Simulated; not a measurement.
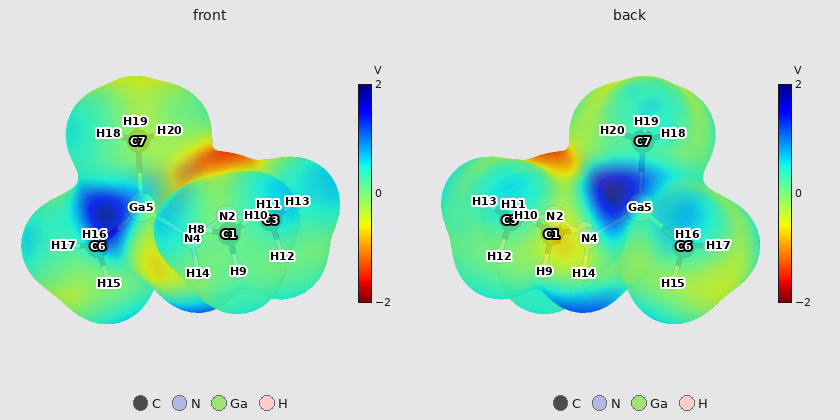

Figure 1: C4H13GaN2 (SMILES CN(C)[NH][Ga]([CH3])[CH3]). The molecular electrostatic potential painted on the density surface at 0.002 e/bohr³, seen from the front and from behind; the colour scale runs from red (negative) to blue (positive).

Geometry: PBE0-D4/def2-TZVP.

Method: RKS PBE0-D4/def2-TZVPP.

The calculation's input:

```
crystal:
  periodic: [false, false, false]
  atoms:
    - {symbol: C, position_ang: [2.038331, -0.878933, 1.060896]}
    - {symbol: N, position_ang: [1.121554, -0.806472, -0.053428]}
    - {symbol: C, position_ang: [1.171069, -2.001882, -0.863088]}
    - {symbol: N, position_ang: [-0.183170, -0.551875, 0.384774]}
    - {symbol: Ga, position_ang: [-1.108355, 0.968781, -0.057946]}
    - {symbol: C, position_ang: [-2.925460, 1.081273, 0.686430]}
    - {symbol: C, position_ang: [-0.163617, 2.254356, -1.195855]}
    - {symbol: H, position_ang: [2.007289, 0.059217, 1.615916]}
    - {symbol: H, position_ang: [1.788658, -1.701521, 1.756840]}
    - {symbol: H, position_ang: [3.055227, -1.038416, 0.694233]}
    - {symbol: H, position_ang: [0.504191, -1.887091, -1.718183]}
    - {symbol: H, position_ang: [0.861074, -2.902439, -0.300595]}
    - {symbol: H, position_ang: [2.188761, -2.160754, -1.227712]}
    - {symbol: H, position_ang: [-0.554734, -1.293476, 0.977120]}
    - {symbol: H, position_ang: [-3.163773, 0.210521, 1.299633]}
    - {symbol: H, position_ang: [-3.665511, 1.149094, -0.114930]}
    - {symbol: H, position_ang: [-3.035505, 1.976467, 1.303506]}
    - {symbol: H, position_ang: [-0.009777, 3.199659, -0.669120]}
    - {symbol: H, position_ang: [-0.734499, 2.475926, -2.100698]}
    - {symbol: H, position_ang: [0.808239, 1.847554, -1.477783]}
basis:
  gaussian: {orbitals: def2-TZVPP}
hamiltonian: {xc: pbe0, dispersion: d4}
output: {orbitals: {seedname: orbitals}}
```

Run with:

```sh
dft run in.yaml --threads 2 --pin off --events-out ev --progress --plain --max-ram 20480MiB --backend cuda --devices 0, --max-vram 18GiB
```

Question: Where is the surface potential most negative and most positive?

Answer: The most negative region (about −1.3 V, or −30 kcal/mol for a unit charge) lies over N2, the most positive (about +1.8 V, or +42 kcal/mol for a unit charge) over Ga5. N2 is a likely acceptor of a hydrogen bond.

Cost: the PBE0-D4/def2-TZVPP single point behind this (20 atoms in its input) took 2.4 s of wall time on one NVIDIA H100 GPU, with 2 threads (processor not recorded). The GPU was shared with other jobs. The program was a development build.
